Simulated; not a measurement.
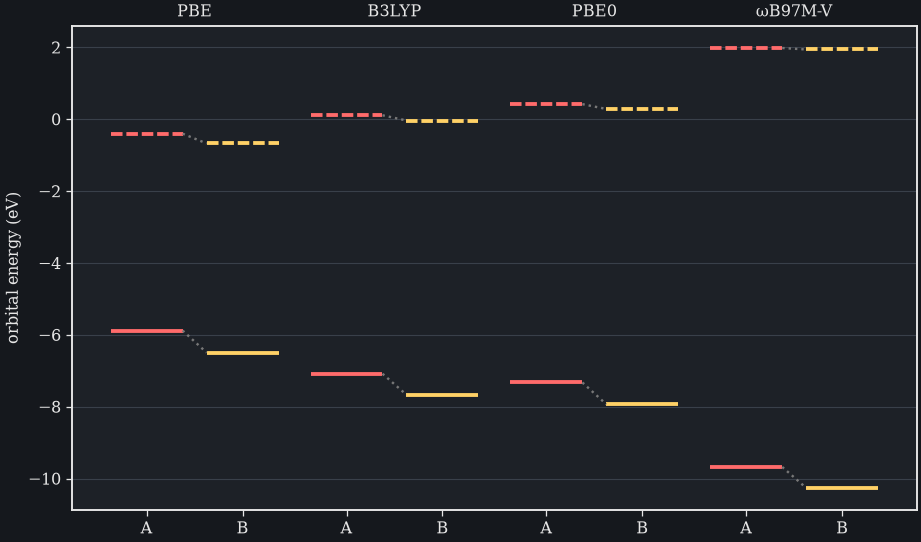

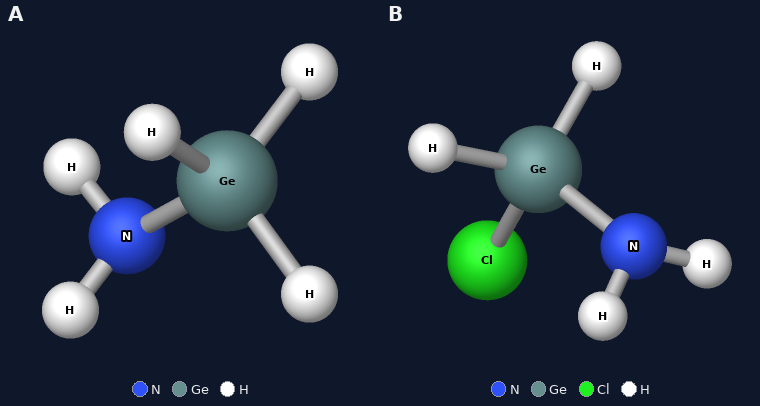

One change: A, GeNH₅ (SMILES [NH2][GeH3]), becomes B, GeNH₄Cl (SMILES [NH2][GeH2][Cl]). H on Ge is replaced by Cl. HOMO (solid) and LUMO (dashed) computed in def2-TZVPP at PBE0-D4/def2-TZVP geometries, both minima by their frequencies, gas phase. Empty levels above zero depend strongly on the basis.

What does the change do to HOMO and LUMO?

Answer. PBE: the HOMO falls by 0.61 eV, the LUMO falls by 0.27 eV, and the separation goes from 5.48 to 5.82 eV. B3LYP: the HOMO falls by 0.58 eV, the LUMO falls by 0.15 eV, and the separation goes from 7.19 to 7.63 eV. PBE0: the HOMO falls by 0.61 eV, the LUMO falls by 0.13 eV, and the separation goes from 7.75 to 8.22 eV. ωB97M-V: the HOMO falls by 0.58 eV, the LUMO falls by 0.04 eV, and the separation goes from 11.66 to 12.20 eV.

Do the functionals agree on the effect?

Answer. They agree on the direction for both levels; the HOMO shift lies between −0.61 and −0.58 eV and the LUMO shift between −0.27 and −0.04 eV, while the separations themselves differ by up to 6.4 eV between functionals.
